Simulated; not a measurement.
# Nd4S: the cost of one run

Computed with an electronic-structure code (DFT PBE, scalar-relativistic, plane waves, PAW; 4f electrons in the core of a trivalent norm-conserving potential, unless a step's input says otherwise).

### 1 The starting structure

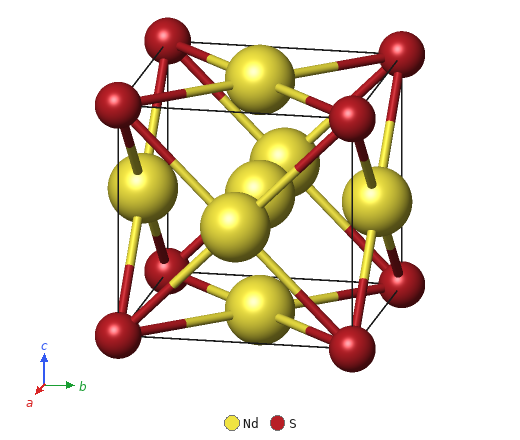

The starting structure, seen slightly off an axis (neodymium yellow, sulfur red). Atoms on the faces are drawn again on the opposite ones.

Structure file:

```
CELL_PARAMETERS angstrom
5.04268 0.00000 0.00000
0.00000 5.04268 0.00000
0.00000 0.00000 5.04268
ATOMIC_POSITIONS crystal
Nd 0.50000 0.50000 0.50000
Nd 0.00000 0.50000 0.50000
Nd 0.50000 0.00000 0.50000
Nd 0.50000 0.50000 0.00000
S 0.00000 0.00000 0.00000
```

The cell is invented: species swapped into a database cell of Mn4N (Pm-3m, No. 221). Lengths come from tabulated atomic sizes and are only a guess.

### 2 A first look at the guess

Contents of input.yaml:

```yaml
crystal:
  lattice:
    - [5.04267506, 0.0, 0.0]
    - [0.0, 5.04267506, 0.0]
    - [0.0, 0.0, 5.04267506]
  atoms:
    - { symbol: Nd, position: [0.5, 0.5, 0.5] }
    - { symbol: Nd, position: [0.0, 0.5, 0.5] }
    - { symbol: Nd, position: [0.5, 0.0, 0.5] }
    - { symbol: Nd, position: [0.5, 0.5, 0.0] }
    - { symbol: S, position: [0.0, 0.0, 0.0] }
basis:
  ecutwfc: 660
kpoints:
  mp_grid: { grid: [4, 4, 4] }
hamiltonian:
  xc: pbe
  pseudopotentials:
    kind: paw
    paw: { Nd: "pseudopotentials/pbe/nc/lanthanide_3plus/Nd.nc.paw" }
scf:
  occupations: { method: gaussian, width: 0.1 }
  lower_state_search: "off"
output:
  forces: true
  stress: true
  eigenvalues: true
```

Started as:

```sh
dft run input.yaml --threads 1 --pin off --max-ram 2560MiB --backend cpu --events-out ev --progress --plain --runs-dir out
```

What time and memory should one allow on 1 thread of Arm Neoverse V1, shared host?

About 5.9 s, with a peak of 0.39 GiB.
